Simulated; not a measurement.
**MoS₂: single-point calculation**

The run: single-point calculation of MoS₂ (3 atoms in the cell). Method and program: DFT, PBE, paw_fr, spin-orbit coupling, Ueff = 1 eV on Mo d.

The structure was made by a generator, so it may or may not be a known phase. The run did not end well. Figures and captions count atoms from 1; the log counts them from 0 in places.

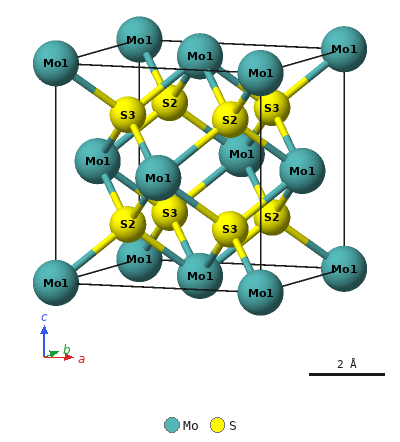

*The input geometry (ball-and-stick view of the cell 4 times as large as that of the calculation, set on its symmetry axes, seen slightly off an axis; atoms are numbered from 1 in the order of the input).*

What the run reported

```csv
quantity,value
outcome,stopped at the time limit
space group (tolerance 0.01 Å),Fm-3m (225)
hardware,"1 thread of Arm Neoverse V2, 24 GiB of memory available, shared host"
wall time,54 s
peak memory,1.2 GiB
```

The run was cut off by its time limit, so the output is incomplete. The program warns: the SCF threshold is looser than advised for the printed stress.

The input
```yaml
crystal:
  lattice:
    - [0.0, 2.9742607281, 2.9742607281]
    - [2.9742607281, 0.0, 2.9742607281]
    - [2.9742607281, 2.9742607281, 0.0]
  atoms:
    - { symbol: Mo, position: [0.0, 0.0, 0.0], spin: 1.51, spin_axis: [0, 0, 1] }
    - { symbol: S, position: [0.25, 0.25, 0.25] }
    - { symbol: S, position: [0.75, 0.75, 0.75] }
basis:
  ecutwfc: 420
kpoints:
  mp_grid: { grid: [14, 14, 14] }
hamiltonian:
  xc: pbe
  hubbard: { sites: [{ species: Mo, l: d, u_eff: 1.0 }], double_counting: amf }
  pseudopotentials: { kind: paw_fr }
scf:
  occupations: { method: gaussian, width: 0.05 }
output:
  forces: true
  eigenvalues: true
  stress: true
magnetization:
  noncollinear: true
  spin_orbit: true
```

Launched with:
```bash
dft run input.yaml --threads 1 --pin off --max-ram 2048MiB --backend cpu --events-out ev --progress --plain --runs-dir out
```

The program's output
```
Warning: output.stress: scf.convergence.dr2_threshold = 1e-7 eV (the SCF's general default) is looser than the 3e-10 eV advised for a printed stress (1e-10 eV for each atom of the cell: 3). What an SCF threshold leaves in a stress goes as its square root, and in the free energy as the threshold itself, and one threshold admits the most on a small cell: of the crystals measured, under no hybrid functional and no lock of the moments, on runs that ended without the residual-converged pass, on stresses that held no estimate of that error, the worst erred by over 100 MPa in a component at 1e-7 eV an atom and by under 5 at 1e-10. Set scf.convergence.dr2_threshold to 3e-10 eV or tighter. The threshold is an SCF's pass mark: one that does not reach it within its budget of iterations ends unconverged, or closes short of it on a stop that the run arms, and scf.convergence.dr2_threshold's page says what that costs each kind of run
Mo: projections on atomic orbitals take those of the free atom [Ar 3d10] 4s2 4p6 4d5 5s1, of charge +0.00 (hamiltonian.pseudopotentials.projection_atoms); the dataset's partial waves leave at most 3.4e-8 of an orbital's norm unspanned inside its sphere
S: projections on atomic orbitals take those of the free atom [Ne] 3s2 3p4, of charge +0.00 (hamiltonian.pseudopotentials.projection_atoms); the dataset's partial waves leave at most 1.5e-11 of an orbital's norm unspanned inside its sphere
Engine: dft, aarch64-unknown-linux-gnu
Pseudopotentials: kind: paw_fr
Pseudopotential: Mo, paw_fr, valence charge 14, recommended cutoff 420 eV (normal), Mo.paw#standard-fr
Pseudopotential: S, paw_fr, valence charge 6, recommended cutoff 420 eV (normal), S.paw#standard-fr
Functional definition: PBE
  parameter kappa = 0.804
  parameter beta = 0.06672455060314922
  exchange = pbe_x(kappa = kappa, mu = beta*pi^2/3)
  correlation = pbe_c(beta = beta)
Crystal: 3 atoms, lattice volume = 52.622 Å³
Basis set: ecut = 420 eV, 965 PW (Γ), exchange–correlation on 60×60×60 points (8 copies of the dense FFT grid, shifted against one another)
Bands: 34, of which v1, the nominal top of the filled ones, is band 26 counted from 1 (25 counted from 0)
Symmetry: 8 space group operations + 8 with time reversal
Magnetic group: BNS 139.537 (UNI 1197), of the structure as read, at distance tolerance 3.7e-5 Å
k-points: 244 of 2744 (time reversal used)
Projection manifold: j_resolved (fully-relativistic pseudo-atomic orbitals)
Non-local potential: Mo, projectors of the file, l = 0: 3, l = 1: 4, l = 2: 4, l = 3: 2
Non-local potential: S, projectors of the file, l = 0: 2, l = 1: 4, l = 2: 4
PAW form: soft (Blöchl's): semilocal exchange-correlation on the pseudo side does not see the compensation charge
PAW one-centre angular grid: Mo, 590 points (default); XC on 64 Gauss nodes
PAW one-centre angular grid: S, 110 points (default); XC on 64 Gauss nodes
Initial density: superposition of atomic densities (chi_scale 0.1, normalization cell)
Starting moments: Σ|m| = 1.51 μB on 1 of 3 sites
Initial wavefunctions: pseudopotential atomic-orbital guess
Functional: x = pbe(κ = 0.804, μ = 0.2195149727645171), c = pbe(β = 0.06672455060314922)
SCF iter   1: F=—  HF=-6763.398828 eV  |F-HF|=—  |Δ(HF+E_count)|=         —  Δρ=9.84e-2  dr2=9.06e0  dr2_m=2.81e-1  ethr=3.10e-3  |M|=1.52e0 ∫|m|=1.57e0 μB  |m|>n=0.0e0 m-floor=0.0e0 τ_xc=0.0e0 mc-row=0.0e0  β_m=0.30  ⟨swp⟩=7.5  Hψ=41703  notcnv=0  defer=1
preconditioner: auto → Kerker (q_TF=auto, 2.426 Å⁻¹)  [metal: Δε(μ)=0.001 eV  Ē_g=8.444 eV  σ=0.050 eV  W_gap=0.01  n_scr=14 (ndim 8)  ℏωp=21.7 eV  f_vac=0.000  D(μ)=3.60/eV (n_scr^D=50)]
spin=Noncollinear: Kerker preconditioning applied to the charge; magnetization (m_x, m_y, m_z) channels mix plain (no charge-response kernel on spin).
SCF iter   2: F=—  HF=-6762.092374 eV  |F-HF|=—  |Δ(HF+E_count)|=    1.31e0  Δρ=4.85e-2  dr2=1.82e0  dr2_m=1.37e-1  ethr=3.10e-3  |M|=1.77e0 ∫|m|=1.82e0 μB  |m|>n=0.0e0 m-floor=0.0e0 τ_xc=1.7e-3 mc-row=0.0e0  β_m=1.00  ⟨swp⟩=3.1  Hψ=18001  notcnv=0  defer=441
SCF iter   3: F=—  HF=-6762.059853 eV  |F-HF|=—  |Δ(HF+E_count)|=   3.25e-2  Δρ=2.08e-2  dr2=1.87e-1  dr2_m=6.70e-3  ethr=3.10e-3  |M|=1.82e0 ∫|m|=1.89e0 μB  |m|>n=0.0e0 m-floor=0.0e0 τ_xc=4.3e-3 mc-row=0.0e0  β_m=1.00  ⟨swp⟩=2.4  Hψ=16640  notcnv=0  defer=472
SCF iter   4: F=—  HF=-6762.272105 eV  |F-HF|=—  |Δ(HF+E_count)|=   2.12e-1  Δρ=3.49e-2  dr2=1.20e0  dr2_m=4.02e-3  ethr=7.18e-4  |M|=1.97e0 ∫|m|=2.05e0 μB  |m|>n=0.0e0 m-floor=0.0e0 τ_xc=4.9e-3 mc-row=0.0e0  β_m=1.00  ⟨swp⟩=3.0  Hψ=18317  notcnv=0  defer=535
```

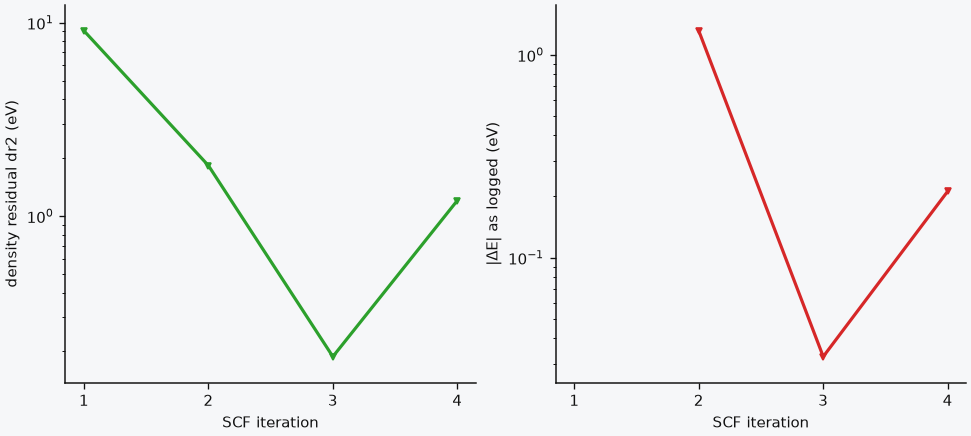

*Convergence of the self-consistent field: density residual dr2 and size of the energy change against the SCF iteration.*

The run ended after 4 iterations.

```
Error: SIGTERM received: cancelled by the caller after 4 completed SCF iterations
```
